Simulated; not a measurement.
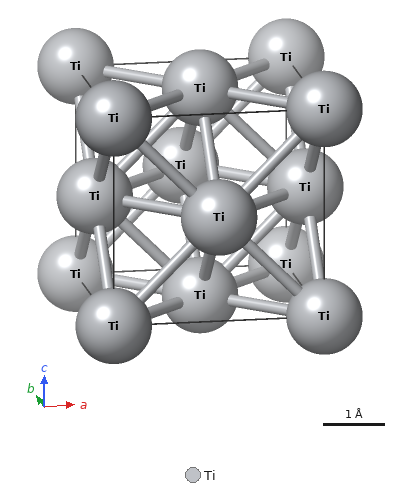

Fig. 1: The structure as given in the input (ball-and-stick view of the cell 4 times as large as that of the calculation, set on its symmetry axes, seen at an oblique angle). An atom can appear more than once, as a periodic image. Near neighbours in the periodic cell (some may lie outside the picture): Ti has 12 Ti at 2.52 Å.

# Single-point calculation of Ti

The run: single-point calculation of Ti (1 atom in the cell). Method and program: DFT, LDA, PAW with the program's default frozen-core files, scalar-relativistic, no spin polarisation.

Its volume is 0.70 times that of the source entry. It belongs to a series of runs on one base structure; here: volume scaled by 0.704, to set the pressure.

### The input
```yaml
crystal:
  lattice:
    - [0.0, 1.7800053834, 1.7800053834]
    - [1.7800053834, 0.0, 1.7800053834]
    - [1.7800053834, 1.7800053834, 0.0]
  atoms:
    - { symbol: Ti, position: [0.0, 0.0, 0.0] }
kpoints:
  mp_grid: { grid: [18, 18, 18] }
scf:
  occupations: { method: fermi_dirac, width: 0.05 }
hamiltonian:
  xc: lda
  pseudopotentials: { kind: paw }
output:
  forces: true
  stress: true
  eigenvalues: true
```

Machine: 1 thread of Arm Neoverse V2, 112 GiB of memory available, shared host.

Run as:
```bash
dft run input.yaml --threads 1 --pin off --max-ram 3584MiB --backend cpu --events-out ev --progress --plain --runs-dir out
```

### What the program printed
```
Engine: dft, aarch64-unknown-linux-gnu
Pseudopotentials: kind: paw
Pseudopotential: Ti, paw, valence charge 12, recommended cutoff 420 eV (normal), Ti.paw
Functional definition: SPW92
  exchange = slater_x
  correlation = pw_c
Crystal: 1 atoms, lattice volume = 11.280 Å³
Basis set: ecut = 420 eV, 229 PW (Γ)
Bands: 10, of which v1, the nominal top of the filled ones, is band 6 counted from 1 (5 counted from 0)
Symmetry: 48 space group operations
Space group: Fm-3m (ITA 225), of the structure as read, at distance tolerance 2.2e-5 Å
k-points: 195 of 5832
Non-local potential: Ti, projectors of the file, l = 0: 3, l = 1: 2, l = 2: 3, l = 3: 1
PAW form: soft (Blöchl's): semilocal exchange-correlation on the pseudo side does not see the compensation charge
PAW frozen core: Ti, regenerated for the run's functional, and the local potential with it (the file was generated under x = pbe(κ = 0.804, μ = 0.2195149727645171), c = pbe(β = 0.06672455060314922))
PAW one-centre angular grid: Ti, 590 points (default); XC on 64 Gauss nodes
Initial density: superposition of atomic densities (neutral atoms: chi_scale 0, normalization atom), corrected by the library's trained network
Initial wavefunctions: pseudopotential atomic-orbital guess
Functional: x = slater, c = lda
SCF iter   1: F=—  HF=-2449.395154 eV  |F-HF|=—  |Δ(HF+E_count)|=         —  Δρ=1.48e-2  dr2=1.39e-2  ethr=1.77e-3  ⟨swp⟩=4.3  Hψ=10053  notcnv=0
preconditioner: auto → none  [metal: Δε(μ)=0.008 eV  Ē_g=24.059 eV  σ=0.050 eV  W_gap=0.04  n_scr=0 (ndim 8)  ℏωp=35.0 eV  f_vac=0.000  D(μ)=1.07/eV (n_scr^D=14)]
SCF iter   2: F=—  HF=-2449.389586 eV  |F-HF|=—  |Δ(HF+E_count)|=   5.57e-3  Δρ=4.55e-3  dr2=4.39e-4  ethr=1.16e-4  ⟨swp⟩=3.0  Hψ=5347  notcnv=0
SCF iter   3: F=—  HF=-2449.389473 eV  |F-HF|=—  |Δ(HF+E_count)|=   1.13e-4  Δρ=2.19e-3  dr2=9.36e-5  ethr=3.66e-6  ⟨swp⟩=2.7  Hψ=3430  notcnv=0
SCF iter   4: F=—  HF=-2449.389461 eV  |F-HF|=—  |Δ(HF+E_count)|=   1.19e-5  Δρ=6.40e-5  dr2=3.20e-7  ethr=7.80e-7  ⟨swp⟩=1.9  Hψ=2197  notcnv=0
iter 5 did not close the SCF: its close was put off for the readings that it lacked (scf_convergence_deferred on its scf_iter line)
SCF iter   5: F=-2449.389461 eV  HF=-2449.389461 eV  |F-HF|=1.32e-10  |Δ(HF+E_count)|=   3.34e-8  Δρ=3.81e-6  dr2=8.22e-10  ethr=2.67e-9  ⟨swp⟩=2.0  Hψ=2212  notcnv=0
SCF iter   6: F=-2449.389461 eV  HF=-2449.389461 eV  |F-HF|=1.82e-12  |Δ(HF+E_count)|=  6.96e-11  Δρ=4.27e-7  dr2=1.06e-11  ethr=6.85e-12  ⟨swp⟩=1.1  Hψ=5772  notcnv=0
SCF 1 converged in 6 iterations: F = -2449.389461 eV  dr2 = 1.06e-11
  greatest PAW one-centre occupation: 0.999 electrons in one spin orbital (limit 2), on the Ti atom at site 0 (counted from 0), in its partial waves of l = 0
SCF converged after 6 iterations
Free energy (F): -2449.389461 eV
Harris-Foulkes:  -2449.389461 eV  (|F-HF|=1.82e-12)
Internal energy: -2449.380723 eV  (E = F + TS)
E sigma→0 (E₀):  -2449.385092 eV
Entropy (-TS):   -0.008738 eV (-8.738 meV/atom)
Fermi energy:    21.193701 eV
--- Per-component energies (eV) ---
  E_band       = -56.253675
  E_kinetic    = 286.923583
  E_local      = -572.471602  (includes V_loc(G=0)·N_el)
  E_nonlocal   = 15.004754
  E_hartree    = 259.120799
  E_xc         = -100.788343
  E_vxc        = -127.066417  (∫ρ·V_xc dr)
  E_paw        = -1002.256197  (= ΣΔE_a)
  E_vpaw       = -176.885602  (= ΣTr[D̂ρ^β])
  E_aug_tail   = 0.000105  (compensation charges beyond the density's cutoff)
  E_ewald      = -1335.239773
  E_core_change = 0.325950  (= ΣΔE_core)
  E_smearing   = -0.008738  (= −TS)
  E_closure    = 0.000000  (closes the sum)
  Σ components = -2449.389461   (vs F -2449.389461, Δ=0.00e0)
--- Forces (eV/Å), atoms counted from 1 ---
  atom   1  Ti     0.00000000    -0.00000000     0.00000000
  max |Σ_I F_I| component: 1.31e-31 eV/Å
--- Stress (GPa, compression-positive) ---
       74.643460      -0.000000       0.000000
       -0.000000      74.643460       0.000000
        0.000000       0.000000      74.643460
  P = ⅓ Tr σ = 74.6435 GPa (746.435 kbar)
--- Band table (eV; the first three rows and the last of 195) ---
  k-point 0: bands = ["-34.6332", "-9.7097", "-9.7097", "-9.7097", "14.8619", "22.1007", "22.1007", "22.1007", "24.9755", "24.9755"]
  k-point 1: bands = ["-34.6142", "-9.7922", "-9.7188", "-9.7188", "15.0168", "21.9934", "22.1647", "22.1647", "24.9252", "24.9252"]
  k-point 2: bands = ["-34.5592", "-10.0269", "-9.7450", "-9.7450", "15.4575", "21.7158", "22.3303", "22.3303", "24.8110", "24.8110"]
  k-point 194: bands = ["-33.7494", "-11.4460", "-11.1925", "-10.6260", "18.3220", "20.0966", "21.2858", "24.3964", "27.4947", "33.8836"]
```

### Summary

| quantity | value |
| --- | --- |
| outcome | converged |
| space group (tolerance 0.01 Å) | Fm-3m (225) |
| electrons treated | 12 |
| free energy | −2449.3895 eV |
| Fermi energy | 21.194 eV |
| pressure | 74.64 GPa |
| largest force (length of the vector) | under 0.001 eV/Å |
| wall time | 1.3 s |
| peak memory | 0.28 GiB |

The cell is under a pressure of 75 GPa at this level, so it is not at its equilibrium volume.
